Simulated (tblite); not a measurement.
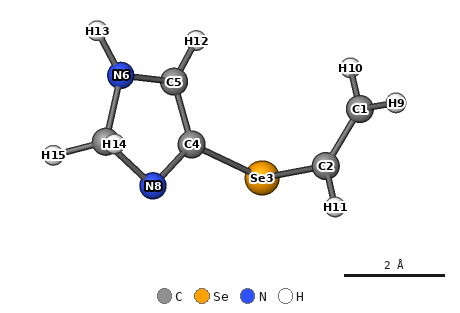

This is the input geometry for a relaxation of C$_{5}$H$_{7}$N$_{2}$Se (multiplicity 2). A ball-and-stick model, seen at a tilt.

The calculation used GFN2-xTB geometry optimisation, gas phase (tblite).

```xyz
15

C     2.8592    0.2257    0.6481
C     2.2464   -0.8467    0.1399
Se    1.3292   -0.7687   -1.5262
C    -0.3117   -0.2959   -0.6433
C    -0.7038    0.9219   -0.3639
N    -1.9536    0.8910    0.2998
C    -2.3345   -0.5011    0.4502
N    -1.2456   -1.2564   -0.1617
H     3.3787    0.1681    1.5990
H     2.8156    1.1723    0.1204
H     2.2825   -1.7929    0.6892
H    -0.1654    1.8232   -0.6202
H    -2.4937    1.7230    0.6428
H    -2.4136   -0.7661    1.5272
H    -3.2940   -0.6895   -0.0750
```

> What does the optimiser find from here?

The energy falls by 20.5 kcal/mol in 152 geometry steps. The largest move after the best rigid fit is that of Se3, 2.02 Å. By element the largest moves are Se 2.02 Å, H 1.88 Å, N 1.21 Å, C 1.12 Å. Some distances before and after: C4–N8 1.424 → 1.318 Å, C4–C5 1.310 → 1.392 Å, C5–N6 1.415 → 1.366 Å, N6–H13 1.050 → 1.005 Å. Among the angles between lasting bonds that change: Se3–C2–H11 119.4° → 110.8°, C2–Se3–C4 91.1° → 97.1°, C1–C2–H11 119.2° → 124.8°. Among other motions, torsion angles change about Se3–C4 by about 90°, C2–Se3 by about 90°. Cost: 1.1 s on 1 thread of Arm Neoverse V1, with other jobs on the host.

Step by step:

| step | E − E(0), kcal/mol |
| --- | --- |
| 0 | 0.00 |
| 1 | -9.20 |
| 2 | -10.78 |
| 3 | -11.61 |
| 4 | -12.02 |
| 5 | -12.24 |
| 6 | -12.33 |
| 7 | -12.42 |
| 8 | -12.49 |
| 9 | -12.55 |
| 10 | -12.57 |
| 17 | -12.66 |
| 25 | -12.69 |
| 32 | -12.72 |
| 40 | -12.93 |
| 47 | -13.04 |
| 55 | -13.55 |
| 62 | -14.64 |
| 70 | -16.26 |
| 77 | -17.44 |
| 85 | -18.25 |
| 92 | -18.96 |
| 100 | -19.52 |
| 107 | -19.69 |
| 115 | -19.99 |
| 122 | -20.31 |
| 130 | -20.44 |
| 137 | -20.46 |
| 145 | -20.46 |
| 152 | -20.47 |

The structure at the end:

```xyz
15

C     3.5477   -0.6420    0.5032
C     2.2460   -0.4318    0.4092
Se    1.4596    0.9953   -0.5606
C    -0.3379    0.5673   -0.1858
C    -1.4436    1.2804   -0.6398
N    -2.5453    0.6815   -0.0977
C    -2.0851   -0.4953    0.6255
N    -0.6635   -0.4724    0.5554
H     3.9340   -1.4715    1.0716
H     4.2727   -0.0044    0.0234
H     1.4867   -1.0450    0.8735
H    -1.4963    2.1580   -1.2513
H    -3.4782    0.7751   -0.4598
H    -2.4219   -0.4598    1.6740
H    -2.4792   -1.4275    0.1854
```

After the run, drawn alike:

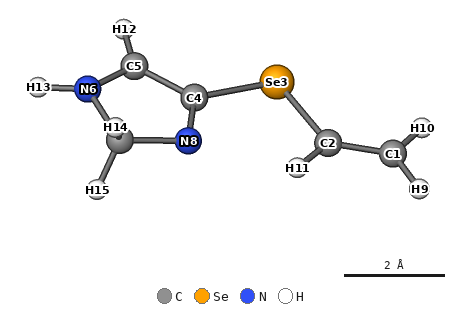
